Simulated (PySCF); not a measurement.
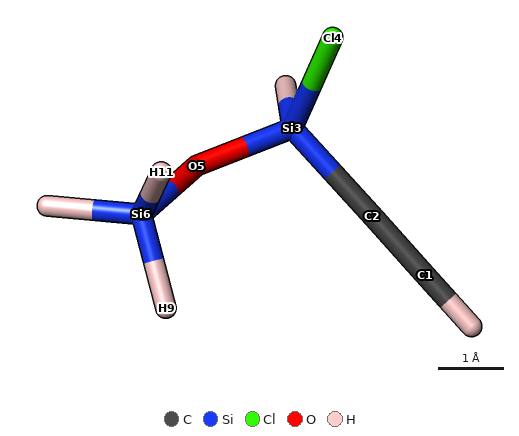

*The input geometry (stick view, seen at a tilt; atoms are numbered from 1 in the order of the input).*

**C2H5ClOSi2: core-level calculation**

C2H5ClOSi2, computed with delta-SCF UKS B3LYP, pcX-2 on the ionised atom, pcseg-1 elsewhere, spin-free X2C (PySCF 2.14.0).

Figures and captions count atoms from 1; the log counts them from 0 in places.

### The input
```
{"job": {"kind": "xps", "xc": "B3LYP"}, "charge": 0, "multiplicity": 1}
C     -3.250177     2.855328     0.171959
C     -2.350792     3.461009     0.723518
Si    -0.993964     4.351828     1.558978
Cl    -0.650541     6.086794     0.501991
O      0.366387     3.438615     1.567093
Si     1.492802     2.686740     0.592341
H     -4.047539     2.325007    -0.318912
H     -1.349494     4.700943     2.949677
H      0.896122     1.460880    -0.012655
H      2.653250     2.316777     1.447610
H      1.928276     3.617317    -0.489119
```

The first line tells a small driver script what to run in PySCF; the rest is the geometry in Å.

Machine: 1 CPU thread, shared host.

Command:
```bash
OMP_NUM_THREADS=1 python <driver script> task.json out
```

### Output
```
ground state, core basis on atom 0 (C), 152 functions
  cycle   1  E = -1196.02001729  |g| = 7.97e-01
  cycle   2  E = -1195.78715588  |g| = 1.35e+00
  cycle   3  E = -1196.14221753  |g| = 1.73e-01
  cycle   4  E = -1196.14923033  |g| = 4.43e-02
  cycle   5  E = -1196.14948468  |g| = 3.45e-02
  cycle   6  E = -1196.14978102  |g| = 5.34e-03
  cycle   7  E = -1196.14979065  |g| = 7.11e-04
  cycle   8  E = -1196.14979137  |g| = 1.58e-04
  E(ground) = -1196.15047057 Eh
hole in C 1s of atom 0
  cycle   1  E = -1184.87920555  |g| = 1.51e+00
  cycle   2  E = -1181.05041883  |g| = 2.57e+00
[... 113 cycles left out ...]
  cycle   1  E = -1191.93042694  |g| = 1.22e+00
  cycle   2  E = -1191.72822748  |g| = 1.10e+00
  cycle   3  E = -1192.20221659  |g| = 2.63e-01
  cycle   4  E = -1192.24139450  |g| = 1.15e-01
  cycle   5  E = -1192.24202497  |g| = 1.12e-01
  cycle   6  E = -1192.24854964  |g| = 1.87e-02
  cycle   7  E = -1192.24873559  |g| = 3.99e-03
  cycle   8  E = -1192.24874231  |g| = 2.22e-03
  cycle   9  E = -1192.24874447  |g| = 5.50e-04
  cycle  10  E = -1192.24874301  |g| = 1.42e-04
  E(ion) = -1192.24936110 Eh   <S^2> = 0.7517   hole on atom = 1.002   binding energy = 108.053 eV
  2p3/2 = 107.800 eV   2p1/2 = 108.421 eV
```

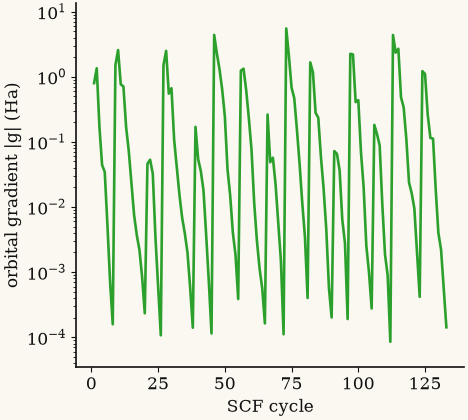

*Convergence of the self-consistent field: orbital gradient |g| against the SCF cycle.*

All cycles printed in the log are drawn one after another.

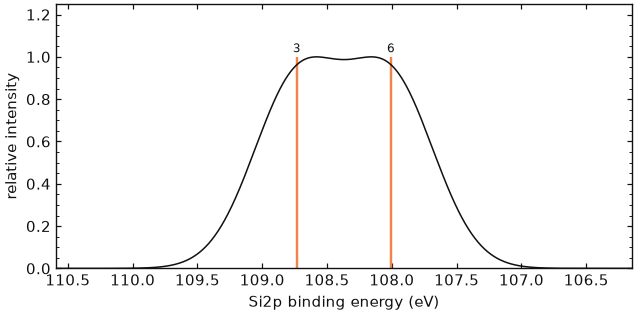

*Si2p binding energies by ΔSCF of the atoms computed, labelled by atom number, with a Gaussian envelope of 0.8 eV full width.*

They run from 108.01 eV (atom 6) to 108.73 eV (atom 3).

### Summary

- outcome: converged
- wall time: 2.4 min
- peak memory: 0.71 GiB

Hardware: one thread of Arm Neoverse N1. The machine was shared with other jobs.
